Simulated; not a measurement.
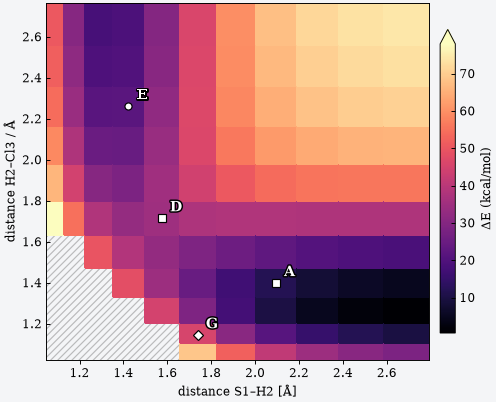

The system S + HCl, spin multiplicity 3. Coordinates scanned: (1) distance S1–H2; (2) distance H2–Cl3. Nothing is relaxed (the angle S1–H2–Cl3 is fixed at 120 degrees). The scan uses an 11 × 11 grid. At 19 points there is no value. Points are written as (first, second). All energies are given in kcal/mol relative to S far from the relaxed HCl (each part in its own basis). In part of the range the unrestricted reference is strongly spin-contaminated. The calculation used UHF/def2-SVPD.

Drawn: one coloured cell a grid point, one colour for all values above the top of the scale, hatched blanks where no value was computed, lettered points.

### Rank the lettered points by energy, lowest first.

A (12 kcal/mol), E (22 kcal/mol), D (35 kcal/mol), G (45 kcal/mol).

Run time: the run behind this (3 atoms in its input) took 15 min of wall time on one thread of Intel Xeon at 2.7 GHz. The host was shared, and the program was a development build.
